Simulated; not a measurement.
**Geometry relaxation, with input and output: Mo₄S₈O (part 1 of 3)**

System: Mo₄S₈O (slab, 13 atoms in the cell).
Method: DFT PBE+D3(BJ), scalar-relativistic, plane waves, PAW, PAW set soft_1, spin-polarised.

The input holds or restrains some coordinates. Forces given for the steps count only the free coordinates. Figures and captions count atoms from 1; the log counts them from 0 in places.

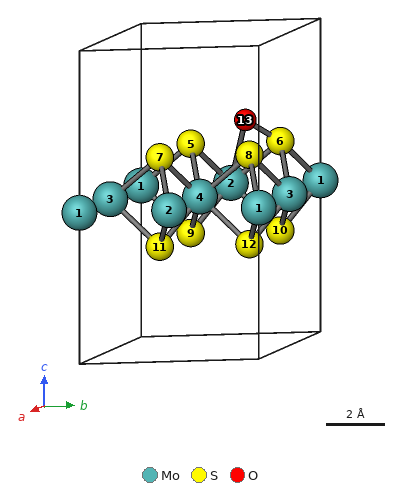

The structure as given in the input (ball-and-stick view of the cell of the calculation, with the vacuum cut short, seen slightly off an axis; atoms are numbered from 1 in the order of the input). An atom can appear more than once, as a periodic image.

Input file:
```yaml
crystal:
  lattice:
    - [6.3080736041, -1.0e-10, 0.0]
    - [-3.154036802, 5.4629519901, 0.0]
    - [0.0, 0.0, 18.6349134848]
  atoms:
    - { symbol: Mo, position: [0.0, 0.0, 0.2987648291] }
    - { symbol: Mo, position: [0.0, 0.5, 0.2987648291] }
    - { symbol: Mo, position: [0.5, 0.0, 0.2987648291] }
    - { symbol: Mo, position: [0.5, 0.5, 0.2987648291] }
    - { symbol: S, position: [0.1666666667, 0.3333333333, 0.3828788092] }
    - { symbol: S, position: [0.1666666667, 0.8333333333, 0.3828788092] }
    - { symbol: S, position: [0.6666666667, 0.3333333333, 0.3828788092] }
    - { symbol: S, position: [0.6666666667, 0.8333333333, 0.3828788092] }
    - { symbol: S, position: [0.1666666667, 0.3333333333, 0.214650849] }
    - { symbol: S, position: [0.1666666667, 0.8333333333, 0.214650849] }
    - { symbol: S, position: [0.6666666667, 0.3333333333, 0.214650849] }
    - { symbol: S, position: [0.6666666667, 0.8333333333, 0.214650849] }
    - { symbol: O, position: [0.25, 0.6666666667, 0.4286086917], spin: 2.0 }
basis:
  ecutwfc: 420
kpoints:
  mp_grid: { grid: [6, 6, 1] }
hamiltonian:
  xc: pbe
  pseudopotentials: { kind: paw, paw: { folder: soft_1 } }
  dispersion: d3bj
scf:
  occupations: { method: gaussian, width: 0.05 }
output:
  forces: true
  eigenvalues: true
  populations: true
magnetization:
  spin_polarized: true
relax:
  adjacent_minimum: "off"
  f_tol: 0.025
  max_steps: 16
  constraints:
    - { sites: [0, 1, 2, 3, 4, 5, 6, 7, 8, 9, 10, 11] }
    - { sites: [12], fix: xy }
efield:
  axis: 3
  dipole_correction: true
  ramp_width: 0.04
```

Run on 4 threads of Arm Neoverse V2, 24 GiB of memory available, shared host.

Run as:
```bash
dft run input.yaml --threads 4 --pin off --max-ram 12288MiB --backend cpu --events-out ev --progress --plain --runs-dir out
```

The program's output:
```
Engine: dft, aarch64-unknown-linux-gnu
Pseudopotentials: kind: paw
Pseudopotential: Mo, paw, valence charge 14, recommended cutoff 420 eV (normal), [file]
Pseudopotential: S, paw, valence charge 6, recommended cutoff 420 eV (normal), [file]
Pseudopotential: O, paw, valence charge 6, recommended cutoff 420 eV (normal), [file]
Functional definition: PBE
  parameter kappa = 0.804
  parameter beta = 0.06672455060314922
  exchange = pbe_x(kappa = kappa, mu = beta*pi^2/3)
  correlation = pbe_c(beta = beta)
Crystal: 13 atoms, lattice volume = 642.172 Å³
Basis set: ecut = 420 eV, 12543 PW (Γ), exchange–correlation on 90×90×250 points (8 copies of the dense FFT grid, shifted against one another)
Bands: 69, of which v1, the nominal top of the filled ones, is band 55 counted from 1 (54 counted from 0)
Symmetry: 1 space group operations
k-points: 20 of 36 (time reversal used)
Non-local potential: Mo, projectors of the file, l = 0: 3, l = 1: 2, l = 2: 2, l = 3: 1
Non-local potential: S, projectors of the file, l = 0: 2, l = 1: 2, l = 2: 1
Non-local potential: O, projectors of the file, l = 0: 2, l = 1: 2, l = 2: 1
PAW form: soft (Blöchl's): semilocal exchange-correlation on the pseudo side does not see the compensation charge
PAW one-centre angular grid: Mo, 590 points (default); XC on 64 Gauss nodes
PAW one-centre angular grid: S, 110 points (default); XC on 64 Gauss nodes
PAW one-centre angular grid: O, 110 points (default); XC on 64 Gauss nodes
Initial density: superposition of atomic densities (neutral atoms: chi_scale 0, normalization atom)
Starting moments: Σ|m| = 2 μB on 1 of 13 sites
Initial wavefunctions: pseudopotential atomic-orbital guess
Functional: x = pbe(κ = 0.804, μ = 0.2195149727645171), c = pbe(β = 0.06672455060314922)
SCF iter   1: F=—  HF=-27620.168459 eV  |F-HF|=—  |Δ(HF+E_count)|=         —  Δρ=3.18e-2 (↑2.59e-2 ↓3.18e-2)  dr2=2.44e1  dr2_m=1.05e0  M=1.260 μB ∫|m|=1.341 μB  β_m=0.81  ethr=3.10e-3  p=0.000 e·Å  D=2.59e-6 V/Å  ΔV_dip=-0.00 eV  dr2_dipole=1.66e-2  V_vac-E_F(+/−)=5.39/5.39 eV  ⟨swp⟩=10.1  Hψ=15743  notcnv=0
Mixer restart at iter 1: flushing history
efield: sawtooth ramp at fractional position 0.8016 (placed from the atoms, in the widest stretch of the axis that holds none; the zero of the levels goes with the place), width 0.0400; the density the first Hamiltonian is built on has a dipole p = 0.000 e·Å; the dipole correction subtracts the counter field D = 2.59e-6 V/Å, which shifts the + side's vacuum level by -0.00 eV against the − side's; the planar-averaged density in the ramp window peaks in size at 1.7e-6 e/Å³
preconditioner: auto → LDOS  [metal: Δε(μ)=0.027 eV  Ē_g=8.528 eV  σ=0.050 eV  W_gap=0.29  n_scr=84 (ndim 8)  ℏωp=12.8 eV  f_vac=0.627  D(μ)=5.55/eV (n_scr^D=24)]
spin=Collinear: LDOS preconditioning applied to the charge; magnetization (m = ρ↑ − ρ↓) channel mixes plain (no charge-response kernel on spin).
SCF iter   2: F=—  HF=-27617.088356 eV  |F-HF|=—  |Δ(HF+E_count)|=    3.08e0  Δρ=1.51e-2 (↑1.27e-2 ↓1.51e-2)  dr2=4.67e0  dr2_m=2.30e-1  M=0.904 μB ∫|m|=1.041 μB  β_m=0.39  ethr=3.10e-3  p=0.064 e·Å  D=1.80e-2 V/Å  ΔV_dip=-0.33 eV  dr2_dipole=8.45e-2  V_vac-E_F(+/−)=5.33/5.66 eV  ⟨swp⟩=3.0  Hψ=5825  notcnv=0  defer=260
density mixer auto → msr1: a metal under ldos (density of states about μ 0.45 of a free-electron gas's, 84 screened modes)
SCF iter   3: F=—  HF=-27617.346957 eV  |F-HF|=—  |Δ(HF+E_count)|=   2.59e-1  Δρ=7.68e-3 (↑7.68e-3 ↓6.97e-3)  dr2=8.40e-1  dr2_m=9.69e-2  M=0.529 μB ∫|m|=0.708 μB  β_m=0.48  ethr=3.10e-3  p=-0.029 e·Å  D=-8.09e-3 V/Å  ΔV_dip=0.15 eV  dr2_dipole=2.39e-3  V_vac-E_F(+/−)=5.31/5.16 eV  ⟨swp⟩=2.9  Hψ=4580  notcnv=0  defer=259
SCF iter   4: F=—  HF=-27617.619925 eV  |F-HF|=—  |Δ(HF+E_count)|=   2.73e-1  Δρ=5.17e-3 (↑5.17e-3 ↓4.07e-3)  dr2=3.18e-1  dr2_m=6.76e-2  M=0.180 μB ∫|m|=0.382 μB  β_m=0.63  ethr=7.64e-4  p=-0.003 e·Å  D=-9.16e-4 V/Å  ΔV_dip=0.02 eV  dr2_dipole=2.77e-2  V_vac-E_F(+/−)=5.42/5.40 eV  ⟨swp⟩=3.1  Hψ=4974  notcnv=0  defer=265
SCF iter   5: F=—  HF=-27617.705296 eV  |F-HF|=—  |Δ(HF+E_count)|=   8.54e-2  Δρ=1.95e-3 (↑1.95e-3 ↓1.89e-3)  dr2=1.38e-1  dr2_m=9.21e-3  M=0.021 μB ∫|m|=0.127 μB  β_m=0.63  ethr=2.89e-4  p=-0.087 e·Å  D=-2.44e-2 V/Å  ΔV_dip=0.45 eV  dr2_dipole=1.22e-2  V_vac-E_F(+/−)=5.67/5.22 eV  ⟨swp⟩=3.0  Hψ=4985  notcnv=0  defer=262
SCF iter   6: F=—  HF=-27617.713058 eV  |F-HF|=—  |Δ(HF+E_count)|=         —  Δρ=1.70e-3 (↑1.41e-3 ↓1.70e-3)  dr2=1.48e-1  dr2_m=1.98e-3  M=0.007 μB ∫|m|=0.069 μB  β_m=0.63  ethr=1.25e-4  p=-0.053 e·Å  D=-1.50e-2 V/Å  ΔV_dip=0.28 eV  dr2_dipole=5.80e-3  V_vac-E_F(+/−)=5.66/5.38 eV  ⟨swp⟩=3.0  Hψ=4419  notcnv=0  defer=282
SCF iter   7: F=—  HF=-27617.717243 eV  |F-HF|=—  |Δ(HF+E_count)|=   4.18e-3  Δρ=1.55e-3 (↑1.55e-3 ↓1.46e-3)  dr2=1.63e-1  dr2_m=2.04e-4  M=0.002 μB ∫|m|=0.032 μB  β_m=0.45  ethr=1.25e-4  p=-0.065 e·Å  D=-1.84e-2 V/Å  ΔV_dip=0.34 eV  dr2_dipole=5.64e-6  V_vac-E_F(+/−)=5.71/5.37 eV  ⟨swp⟩=3.1  Hψ=4530  notcnv=0  defer=279
SCF iter   8: F=—  HF=-27617.701985 eV  |F-HF|=—  |Δ(HF+E_count)|=   1.53e-2  Δρ=5.75e-4 (↑5.75e-4 ↓5.03e-4)  dr2=1.96e-2  dr2_m=1.69e-4  M=0.002 μB ∫|m|=0.028 μB  β_m=0.45  ethr=1.25e-4  p=-0.069 e·Å  D=-1.95e-2 V/Å  ΔV_dip=0.36 eV  dr2_dipole=1.77e-4  V_vac-E_F(+/−)=5.71/5.35 eV  ⟨swp⟩=2.3  Hψ=3165  notcnv=0  defer=278
SCF iter   9: F=—  HF=-27617.699786 eV  |F-HF|=—  |Δ(HF+E_count)|=   2.20e-3  Δρ=1.97e-4 (↑1.91e-4 ↓1.97e-4)  dr2=9.51e-4  dr2_m=1.07e-4  M=0.002 μB ∫|m|=0.025 μB  β_m=0.54  ethr=1.79e-5  p=-0.066 e·Å  D=-1.86e-2 V/Å  ΔV_dip=0.35 eV  dr2_dipole=3.70e-5  V_vac-E_F(+/−)=5.70/5.36 eV  ⟨swp⟩=2.0  Hψ=3974  notcnv=0  defer=278
SCF iter  10: F=—  HF=-27617.699974 eV  |F-HF|=—  |Δ(HF+E_count)|=   1.87e-4  Δρ=7.37e-5 (↑7.25e-5 ↓7.37e-5)  dr2=1.02e-4  dr2_m=2.02e-5  M=0.000 μB ∫|m|=0.013 μB  β_m=0.51  ethr=8.64e-7  p=-0.068 e·Å  D=-1.92e-2 V/Å  ΔV_dip=0.36 eV  dr2_dipole=2.37e-6  V_vac-E_F(+/−)=5.71/5.35 eV  ⟨swp⟩=2.5  Hψ=5024  notcnv=0  defer=278
SCF iter  11: F=—  HF=-27617.700002 eV  |F-HF|=—  |Δ(HF+E_count)|=   2.77e-5  Δρ=3.47e-5 (↑3.47e-5 ↓3.19e-5)  dr2=5.01e-6  dr2_m=4.88e-6  M=0.000 μB ∫|m|=0.008 μB  β_m=0.62  ethr=9.27e-8  p=-0.069 e·Å  D=-1.93e-2 V/Å  ΔV_dip=0.36 eV  dr2_dipole=2.48e-10  V_vac-E_F(+/−)=5.71/5.35 eV  ⟨swp⟩=2.6  Hψ=5047  notcnv=0  defer=278
SCF iter  12: F=—  HF=-27617.700020 eV  |F-HF|=—  |Δ(HF+E_count)|=   1.88e-5  Δρ=2.00e-5 (↑2.00e-5 ↓1.83e-5)  dr2=3.73e-6  dr2_m=1.80e-6  M=0.000 μB ∫|m|=0.005 μB  β_m=0.65  ethr=4.55e-9  p=-0.069 e·Å  D=-1.94e-2 V/Å  ΔV_dip=0.36 eV  dr2_dipole=2.66e-8  V_vac-E_F(+/−)=5.71/5.35 eV  ⟨swp⟩=2.9  Hψ=5683  notcnv=0  defer=278
SCF iter  13: F=—  HF=-27617.700022 eV  |F-HF|=—  |Δ(HF+E_count)|=   2.02e-6  Δρ=9.99e-6 (↑9.99e-6 ↓9.33e-6)  dr2=3.79e-6  dr2_m=3.54e-7  M=-0.000 μB ∫|m|=0.002 μB  β_m=0.60  ethr=3.39e-9  p=-0.069 e·Å  D=-1.95e-2 V/Å  ΔV_dip=0.36 eV  dr2_dipole=7.60e-7  V_vac-E_F(+/−)=5.71/5.35 eV  ⟨swp⟩=2.9  Hψ=5486  notcnv=0  defer=278
SCF iter  14: F=—  HF=-27617.700023 eV  |F-HF|=—  |Δ(HF+E_count)|=   3.26e-7  Δρ=6.29e-6 (↑6.00e-6 ↓6.29e-6)  dr2=1.30e-6  dr2_m=1.20e-7  M=-0.000 μB ∫|m|=0.001 μB  β_m=0.56  ethr=3.39e-9  p=-0.069 e·Å  D=-1.94e-2 V/Å  ΔV_dip=0.36 eV  dr2_dipole=1.16e-7  V_vac-E_F(+/−)=5.71/5.35 eV  ⟨swp⟩=2.0  Hψ=3653  notcnv=0  defer=278
SCF iter  15: F=—  HF=-27617.700023 eV  |F-HF|=—  |Δ(HF+E_count)|=   5.96e-7  Δρ=3.24e-6 (↑2.89e-6 ↓3.24e-6)  dr2=1.65e-7  dr2_m=3.79e-8  M=-0.000 μB ∫|m|=0.001 μB  β_m=0.57  ethr=1.19e-9  p=-0.069 e·Å  D=-1.94e-2 V/Å  ΔV_dip=0.36 eV  dr2_dipole=4.03e-9  V_vac-E_F(+/−)=5.71/5.35 eV  ⟨swp⟩=12.8  Hψ=11952  notcnv=0
SCF iter  16: F=-27617.700024 eV  HF=-27617.700024 eV  |F-HF|=9.02e-8  |Δ(HF+E_count)|=   3.86e-7  Δρ=1.73e-6 (↑1.73e-6 ↓1.65e-6)  dr2=6.30e-8  dr2_m=1.05e-8  M=-0.000 μB ∫|m|=0.000 μB  ethr=1.50e-10  p=-0.069 e·Å  D=-1.94e-2 V/Å  ΔV_dip=0.36 eV  dr2_dipole=1.25e-11  V_vac-E_F(+/−)=5.71/5.35 eV  ⟨swp⟩=2.9  Hψ=5583  notcnv=0
WARN: the starting moments were not kept: the SCF closed with an absolute magnetisation of 4.4e-4 μB, where they sum to 2 μB in size (1 site). That is at most 0.1 of that sum. Measured as dr2_m measures the in/out step, that magnetisation stands 2.2e-8 eV from none, at or under the dr2_threshold of 1.6e-5 eV: it is no larger than a step whose dr2_m would equal this threshold. The system may hold no moment; this SCF shows only that its start led to no more than that. To try another start: raise the starting moments (crystal.atoms[].spin, magnetization.per_species, magnetization.initial_magnetization, or on a non-collinear deck that types none of these the spinor_matrix: blocks that start its atoms; where the total moment is fixed, keep their sum and leave initial_magnetization as it is; typed ones take the place of any that the run laid by itself, positive ones on a crystal's lanthanoids without a Hubbard term where scf.initial_density.shell_occupations: [] is typed) or, if the notice of its spin-set hold's release reads "site moments contracting" or "site moments show no strong build", lengthen the hold (scf.mixing.spin_hold: { on: { confirm: 4 } }). Each may lead to a state that holds a moment. A second SCF, from the converged charge density, with the starting moments and any scf.initial_density.shell_occupations laid on it anew, would have followed, and was not run: the deck does not ask for one (magnetization.retry_lost_moments is false, the default). To let it run, set magnetization.retry_lost_moments: true and run the deck again, where that key's refused combinations let it; where memory then withholds it, that run's warning says so.
SCF 1 converged in 16 iterations: F = -27617.700024 eV  dr2 = 6.30e-8
  greatest PAW one-centre occupation: 0.999 electrons in one spin orbital (limit 2), on the Mo atom at site 3 (counted from 0), in its partial waves of l = 0
relax step   1: F+E_penalty+E_count = -27617.70002380 eV  Δ(F+E_penalty+E_count) = +0.000e0 eV  max|allowed force component| = 3.050e0 eV/Å  Δτ_max = 0.0000 Å  (16 SCF iters, dr2 threshold 1.56e-5 eV, accepted)
Initial density: handed on by an earlier stage of this run
Starting moments: Σ|m| = 2 μB on 1 of 13 sites; this step starts from the density that it was given
Initial wavefunctions: those handed on with the density
iter 1 solved again at ethr=5.45e-5 eV; its pass at ethr=3.10e-3 eV (dr2=5.99e-2 eV) is discarded
```
